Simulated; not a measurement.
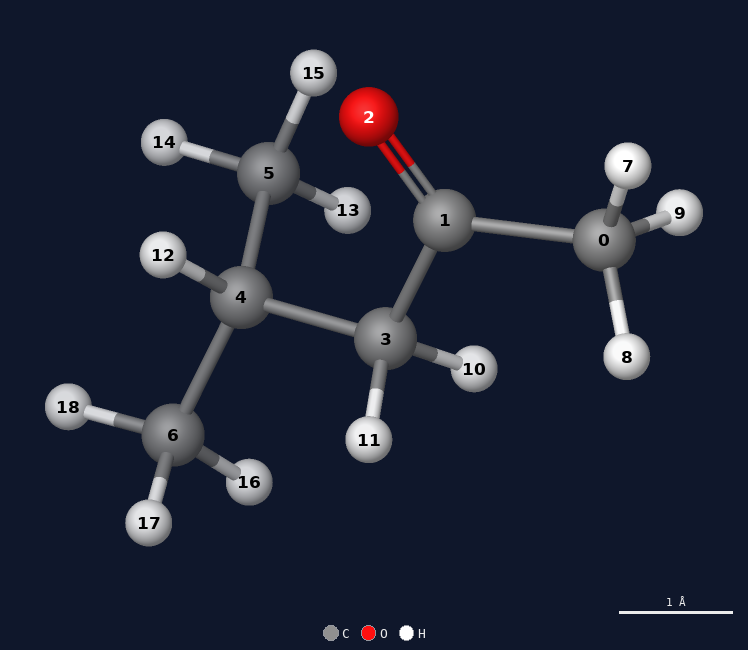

Starting geometry of the run. Atoms are numbered from 0, in the order of the input.

The calculation was set up as follows.

```yaml
crystal:
  periodic: [false, false, false]
  atoms:
    - {symbol: C, position_ang: [-1.158481, -2.595442, -0.374365]}
    - {symbol: C, position_ang: [-0.868796, -1.165362, -0.744840]}
    - {symbol: O, position_ang: [-1.551693, -0.566100, -1.538522]}
    - {symbol: C, position_ang: [0.332606, -0.537375, -0.076198]}
    - {symbol: C, position_ang: [0.408114, 0.977980, -0.176208]}
    - {symbol: C, position_ang: [-0.679503, 1.636647, 0.660217]}
    - {symbol: C, position_ang: [1.787357, 1.471874, 0.233427]}
    - {symbol: H, position_ang: [-1.884790, -3.023530, -1.063041]}
    - {symbol: H, position_ang: [-0.244041, -3.193920, -0.364083]}
    - {symbol: H, position_ang: [-1.567584, -2.622654, 0.640682]}
    - {symbol: H, position_ang: [0.370611, -0.864767, 0.970771]}
    - {symbol: H, position_ang: [1.211500, -0.997163, -0.550159]}
    - {symbol: H, position_ang: [0.234859, 1.242087, -1.224686]}
    - {symbol: H, position_ang: [-0.555285, 1.389750, 1.720218]}
    - {symbol: H, position_ang: [-0.636791, 2.724609, 0.568280]}
    - {symbol: H, position_ang: [-1.673058, 1.313902, 0.344983]}
    - {symbol: H, position_ang: [2.005435, 1.209520, 1.273938]}
    - {symbol: H, position_ang: [2.572089, 1.036459, -0.391167]}
    - {symbol: H, position_ang: [1.855552, 2.559084, 0.147255]}
basis:
  gaussian: {orbitals: def2-SVP}
hamiltonian: {xc: {name: PBE}}
md: {timestep: 1 fs, n_steps: 20, ensemble: nve, temperature: 1000, initial_velocities: maxwell_boltzmann, seed: 904}
```

Command:

```sh
dft run in.yaml --threads 2 --pin off --events-out ev --progress --plain --max-ram 32768MiB --backend cpu
```

Result (its end):

```
mean field -8446.40577842 eV, -310.3996871776 hartree, gradient 3.5e-5 eV, S^2 0.000000; 1 other end points of the search recorded, 0 dependent functions left out
the calculation of the forces begins
reference -8446.40581696 eV, -310.3996885938 hartree; 28, 28 occupied and 130, 130 virtual orbitals, 1787 factors
md step    20: t =    20.00 fs  T =   365.8 K  F+E_penalty+E_count = -8446.40577842 eV  E_kin = 0.803917 eV  conserved = -8445.60186159 eV  (31 SCF iters)
Total energy: -8446.40581696 eV, -310.3996885938 hartree
Atom 0 at    -1.170827    -2.746331    -0.445325 Å, force    -0.876542     1.377319     2.112543 eV/Å
Atom 1 at    -0.991625    -1.154151    -0.736729 Å, force     1.515251    -2.582904    -1.022953 eV/Å
Atom 2 at    -1.633150    -0.686726    -1.646059 Å, force    -0.473773     1.138275     0.013676 eV/Å
Atom 3 at     0.249975    -0.522014    -0.042404 Å, force     0.354064     2.015962    -1.522974 eV/Å
Atom 4 at     0.502633     1.057576    -0.137371 Å, force    -1.079354    -1.333999     2.908577 eV/Å
Atom 5 at    -0.639463     1.707669     0.762440 Å, force     3.481855     0.773119     0.570526 eV/Å
Atom 6 at     1.944921     1.572318     0.230862 Å, force    -3.226868     1.245048     0.135821 eV/Å
Atom 7 at    -1.676928    -3.325989    -1.267775 Å, force     0.376611     0.651300     0.322723 eV/Å
Atom 8 at    -0.194368    -3.195190    -0.123055 Å, force    -0.427991     0.050193    -0.210635 eV/Å
Atom 9 at    -1.881556    -2.780045     0.509871 Å, force     1.141419    -0.191379    -1.517173 eV/Å
Atom 10 at     0.179485    -0.823085     0.963745 Å, force     0.229198    -0.628806     2.161371 eV/Å
Atom 11 at     1.194416    -0.907577    -0.460725 Å, force    -0.084185    -0.978151    -0.218782 eV/Å
Atom 12 at     0.394407     1.262188    -1.152847 Å, force    -0.781893     0.766518    -2.529973 eV/Å
Atom 13 at    -0.129842     1.804406     1.863243 Å, force    -1.660856    -0.058647    -2.109574 eV/Å
Atom 14 at    -0.880101     2.674778     0.301680 Å, force     0.044982     0.716658     0.460946 eV/Å
Atom 15 at    -1.562462     1.166319     0.710245 Å, force    -0.902370    -0.920121     0.346887 eV/Å
Atom 16 at     2.022442     1.559678     1.292223 Å, force     0.745073    -1.050477     1.728088 eV/Å
Atom 17 at     2.669792     1.041548    -0.334518 Å, force     1.461548    -0.435319    -0.583800 eV/Å
Atom 18 at     1.960572     2.700665     0.173706 Å, force     0.163830    -0.554590    -1.045295 eV/Å
Dipole moment:     0.307053    -0.124382     0.322939 e Å
```

The run converged.

Timing: the calculation behind this (19 atoms in its input) took 80 s (wall time) on 2 threads of AMD EPYC 7R13. The host was shared, and the program was a development build.
